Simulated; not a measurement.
## Run report: CH7BFNOSi, nudged elastic band (part 2 of 2)

Continued. System: CH7BFNOSi, SMILES NC(F)([SiH3])BO. Method: RKS CAM-B3LYP-D4/6-31G*. It belongs to a series of runs on one base structure; here: band between the two ends.

Geometry of the input (Å):
```
N  -1.6938  0.0023  -0.1151
C  -0.3385  0.0354  0.3150
F  -0.2257  -0.0406  1.7412
Si 0.5330  -1.5538  -0.2915
B  0.4473  1.2967  -0.2021
O  1.3736  1.8435  0.6101
H  -2.2168  0.8307  0.1538
H  -2.1889  -0.8146  0.2295
H  0.7474  -1.5311  -1.7600
H  -0.3597  -2.6883  0.0586
H  1.8371  -1.7155  0.3911
H  0.2685  1.7184  -1.3098
H  1.8370  2.5822  0.1940
```

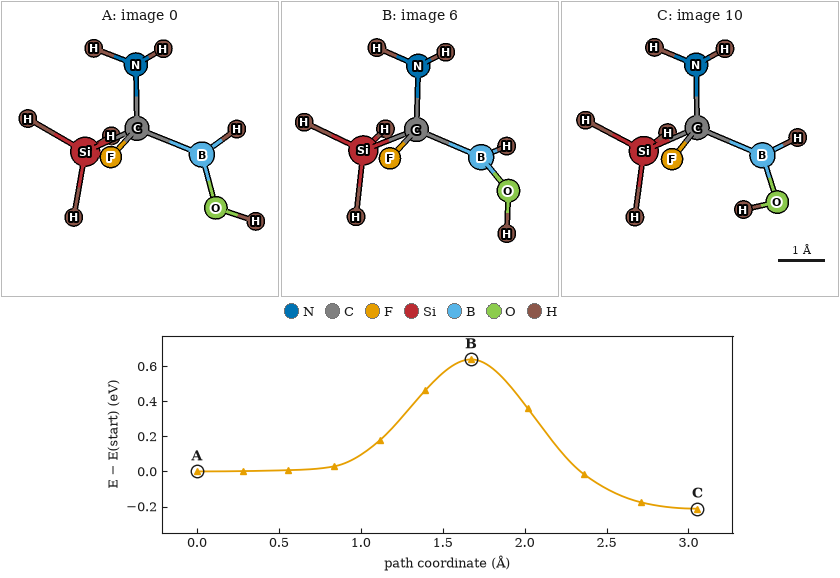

*Images of the last band (counted from 0; ball-and-stick, seen at a tilt) above the energy along the path; the line is a cubic interpolation that uses the forces.*

The highest image is number 6, 0.639 eV above the start and 0.852 eV above the end (the climbing image); the end lies 0.212 eV below the start. The path is 3.06 Å long. The band converged in 17 iterations.

```
Total energy: -15955.46780495 eV, -586.3526268274 hartree
Atom 0 at    -1.675741     0.041900    -0.088579 Å, force     0.026558    -0.006457     0.019476 eV/Å
Atom 1 at    -0.295914     0.046921     0.255001 Å, force    -0.029939     0.006292    -0.025205 eV/Å
Atom 2 at    -0.092756     0.017153     1.675263 Å, force     0.002535    -0.000406     0.016437 eV/Å
Atom 3 at     0.515415    -1.573245    -0.343584 Å, force     0.007724    -0.018079    -0.000693 eV/Å
Atom 4 at     0.461428     1.299862    -0.343735 Å, force     0.004272     0.013327     0.005126 eV/Å
Atom 5 at     0.902031     2.292744     0.466656 Å, force    -0.012525    -0.013090    -0.001615 eV/Å
Atom 6 at    -2.160236     0.881132     0.216294 Å, force     0.001502    -0.000312    -0.004841 eV/Å
Atom 7 at    -2.169286    -0.763856     0.284638 Å, force     0.003752     0.002256    -0.005685 eV/Å
Atom 8 at     0.513033    -1.690279    -1.821111 Å, force    -0.002004     0.007750    -0.002991 eV/Å
Atom 9 at    -0.260991    -2.693171     0.246227 Å, force    -0.005562     0.003169     0.000438 eV/Å
Atom 10 at     1.915035    -1.638046     0.145496 Å, force    -0.003089     0.005507     0.005731 eV/Å
Atom 11 at     0.593582     1.382595    -1.535526 Å, force    -0.003793    -0.002080    -0.006267 eV/Å
Atom 12 at     1.774803     2.361493     0.857760 Å, force     0.010567     0.002124     0.000089 eV/Å
Dipole moment:     0.107019     0.062109     0.060001 e Å
this run last wrote the band of iteration 17 to [file]
```

The last band as extended XYZ (Å, eV, eV/Å):
```
13
Properties=species:S:1:pos:R:3:forces:R:3 image=0 energy=-15956.10697
N    -1.6938    0.0023   -0.1151    0.0001   0.0007  -0.0001
C    -0.3385    0.0354    0.3150   -0.0021   0.0022  -0.0058
F    -0.2257   -0.0406    1.7412    0.0009   0.0005   0.0078
Si    0.5330   -1.5538   -0.2915    0.0006  -0.0024   0.0005
B     0.4473    1.2967   -0.2021    0.0041   0.0047   0.0039
O     1.3736    1.8435    0.6101   -0.0043  -0.0022  -0.0056
H    -2.2168    0.8307    0.1538   -0.0005  -0.0003   0.0002
H    -2.1889   -0.8146    0.2295   -0.0005  -0.0008  -0.0009
H     0.7474   -1.5311   -1.7600   -0.0002  -0.0003   0.0000
H    -0.3597   -2.6883    0.0586    0.0007  -0.0005  -0.0008
H     1.8371   -1.7155    0.3911    0.0004  -0.0007  -0.0004
H     0.2685    1.7184   -1.3098   -0.0001  -0.0005   0.0002
H     1.8370    2.5822    0.1940    0.0009  -0.0003   0.0012
13
Properties=species:S:1:pos:R:3:forces:R:3 image=1 energy=-15956.10510
N    -1.6811    0.0218   -0.1175    0.0004  -0.0008   0.0016
C    -0.3234    0.0283    0.3089   -0.0015  -0.0003  -0.0007
F    -0.2092   -0.0595    1.7338   -0.0002   0.0008   0.0007
Si    0.5196   -1.5724   -0.3072    0.0009   0.0012   0.0009
B     0.4742    1.2850   -0.2015   -0.0006   0.0010   0.0006
O     1.2914    1.9183    0.6626    0.0030  -0.0036  -0.0036
H    -2.1897    0.8531    0.1693   -0.0012  -0.0014  -0.0011
H    -2.1871   -0.7920    0.2191    0.0002  -0.0011   0.0002
H     0.6609   -1.5854   -1.7842    0.0040   0.0023   0.0008
H    -0.3509   -2.6994    0.1149   -0.0014   0.0008  -0.0030
H     1.8568   -1.7169    0.3137   -0.0011  -0.0010   0.0043
H     0.3926    1.6335   -1.3454   -0.0064   0.0038   0.0008
H     1.7663    2.6509    0.2486    0.0039  -0.0017  -0.0015
13
Properties=species:S:1:pos:R:3:forces:R:3 image=3 energy=-15956.07815
N    -1.6894    0.0524   -0.1192    0.0190   0.0017  -0.0061
C    -0.3230    0.0213    0.2762   -0.0106  -0.0035   0.0123
F    -0.1877   -0.0711    1.6996   -0.0321  -0.0314   0.0250
Si    0.4994   -1.5866   -0.3413   -0.0009  -0.0113   0.0052
B     0.5134    1.2614   -0.2205    0.0208  -0.0188   0.0429
O     1.0948    2.0196    0.7284    0.0980  -0.0443   0.0388
H    -2.1663    0.8893    0.2049    0.0062   0.0038  -0.0094
H    -2.2014   -0.7518    0.2333   -0.0051   0.0050  -0.0340
H     0.5021   -1.6817   -1.8218    0.0001   0.0092   0.0028
H    -0.2773   -2.7154    0.2295   -0.0067  -0.0156  -0.0106
H     1.8969   -1.6459    0.1506   -0.0063  -0.0109   0.0094
H     0.6732    1.4720   -1.3915   -0.0178   0.0383   0.0518
H     1.6857    2.7016    0.3865   -0.0644   0.0779  -0.1283
13
Properties=species:S:1:pos:R:3:forces:R:3 image=4 energy=-15955.93011
N    -1.7018    0.0416   -0.1047   -0.0267  -0.0044  -0.0323
C    -0.3274    0.0384    0.2503   -0.0499  -0.0245  -0.0004
F    -0.1474   -0.0307    1.6719   -0.1072  -0.0844   0.0198
Si    0.5044   -1.5727   -0.3488   -0.0142  -0.0080  -0.0019
B     0.4896    1.2802   -0.2785    0.0578  -0.0403   0.1216
O     0.9749    2.0749    0.6942    0.2318  -0.3183   0.2898
H    -2.1767    0.8809    0.2150   -0.0276  -0.0040  -0.0099
H    -2.1923   -0.7620    0.2771   -0.0332   0.0000  -0.0248
H     0.5063   -1.6882   -1.8275   -0.0018   0.0048  -0.0059
H    -0.2679   -2.6959    0.2388   -0.0078  -0.0136  -0.0103
H     1.9037   -1.6312    0.1418   -0.0187   0.0166   0.0036
H     0.6924    1.4259   -1.4556    0.1244   0.0927   0.1547
H     1.7625    2.6041    0.5407   -0.1268   0.3834  -0.5040
13
Properties=species:S:1:pos:R:3:forces:R:3 image=6 energy=-15955.46768
N    -1.6757    0.0419   -0.0886    0.0266  -0.0065   0.0195
C    -0.2959    0.0469    0.2550   -0.0299   0.0063  -0.0252
F    -0.0928    0.0172    1.6753    0.0025  -0.0004   0.0164
Si    0.5154   -1.5732   -0.3436    0.0077  -0.0181  -0.0007
B     0.4614    1.2999   -0.3437    0.0043   0.0133   0.0051
O     0.9020    2.2927    0.4667   -0.0125  -0.0131  -0.0016
H    -2.1602    0.8811    0.2163    0.0015  -0.0003  -0.0048
H    -2.1693   -0.7639    0.2846    0.0038   0.0023  -0.0057
H     0.5130   -1.6903   -1.8211   -0.0020   0.0077  -0.0030
H    -0.2610   -2.6932    0.2462   -0.0056   0.0032   0.0004
H     1.9150   -1.6380    0.1455   -0.0031   0.0055   0.0057
H     0.5936    1.3826   -1.5355   -0.0038  -0.0021  -0.0063
H     1.7748    2.3615    0.8578    0.0106   0.0021   0.0001
13
Properties=species:S:1:pos:R:3:forces:R:3 image=7 energy=-15955.74635
N    -1.6552    0.0572   -0.0923    0.0748  -0.0018   0.0262
C    -0.2771    0.0512    0.2614    0.0929   0.0420   0.0699
F    -0.0867    0.0262    1.6884    0.0805   0.0642   0.0339
Si    0.5142   -1.5749   -0.3427    0.0351  -0.0264   0.0003
B     0.4701    1.3060   -0.3541   -0.0168  -0.0023  -0.1042
O     1.0453    2.3275    0.3130    0.5270   0.2099  -0.6513
H    -2.1472    0.8962    0.1988    0.0309   0.0336   0.0023
H    -2.1620   -0.7498    0.2601    0.0511   0.0077   0.0006
H     0.5188   -1.6811   -1.8215   -0.0028   0.0174   0.0162
H    -0.2788   -2.6911    0.2322   -0.0095   0.0049   0.0059
H     1.9083   -1.6537    0.1570    0.0097  -0.0135   0.0089
H     0.5296    1.3975   -1.5457   -0.3362   0.0432  -0.0850
H     1.6410    2.2540    1.0602   -0.5366  -0.3788   0.6763
13
Properties=species:S:1:pos:R:3:forces:R:3 image=9 energy=-15956.28276
N    -1.6260    0.0698   -0.0671   -0.0002   0.0023   0.0095
C    -0.2437    0.0976    0.2208    0.0223   0.0181  -0.0167
F     0.0226    0.1691    1.6536    0.0565   0.0763  -0.0296
Si    0.5351   -1.5536   -0.3334    0.0110   0.0011   0.0050
B     0.4962    1.3305   -0.4435   -0.0021   0.0120  -0.0470
O     1.2331    2.1835    0.2878    0.0362  -0.0610   0.0207
H    -2.1249    0.9211    0.1689    0.0087   0.0086  -0.0101
H    -2.1187   -0.7295    0.3165    0.0204   0.0077   0.0482
H     0.5399   -1.6609   -1.8115    0.0100   0.0029   0.0072
H    -0.2930   -2.6472    0.2377   -0.0040   0.0224   0.0145
H     1.9210   -1.6618    0.1783    0.0069   0.0038   0.0118
H     0.4437    1.5097   -1.6208   -0.0196   0.0529  -0.0392
H     1.2352    1.9370    1.2276   -0.1460  -0.1470   0.0256
13
Properties=species:S:1:pos:R:3:forces:R:3 image=10 energy=-15956.31943
N    -1.6435    0.0652   -0.0717    0.0007  -0.0049  -0.0001
C    -0.2586    0.1128    0.1679    0.0026  -0.0050  -0.0005
F     0.0466    0.2072    1.6090    0.0006   0.0005   0.0000
Si    0.5533   -1.5388   -0.3245   -0.0022   0.0035   0.0022
B     0.4749    1.3633   -0.4759    0.0009   0.0010   0.0005
O     1.2700    2.0900    0.3231    0.0026  -0.0013  -0.0010
H    -2.1400    0.9273    0.1256   -0.0026   0.0037   0.0009
H    -2.1169   -0.7132    0.3742    0.0021   0.0019  -0.0011
H     0.5677   -1.7048   -1.7971    0.0004  -0.0002  -0.0010
H    -0.2573   -2.6189    0.2934   -0.0004  -0.0009  -0.0002
H     1.9382   -1.5929    0.1978   -0.0002   0.0001  -0.0002
H     0.3733    1.6572   -1.6277   -0.0012   0.0007   0.0007
H     1.2127    1.7109    1.2206   -0.0034   0.0009  -0.0003
```

Summary:

| quantity | value |
| --- | --- |
| outcome | converged |
| highest image above the start | 0.639 eV |
| highest image above the end | 0.852 eV |
| wall time | 15 min (CPU time 28 min) |
| peak memory | 0.34 GiB |

Notes:

Whether the highest image is a saddle point, and of what order, was not checked.

Hardware used: 2 threads of Intel Xeon Platinum 8259CL (Skylake/Cascade Lake). The host was shared with other jobs. The program was a development build.
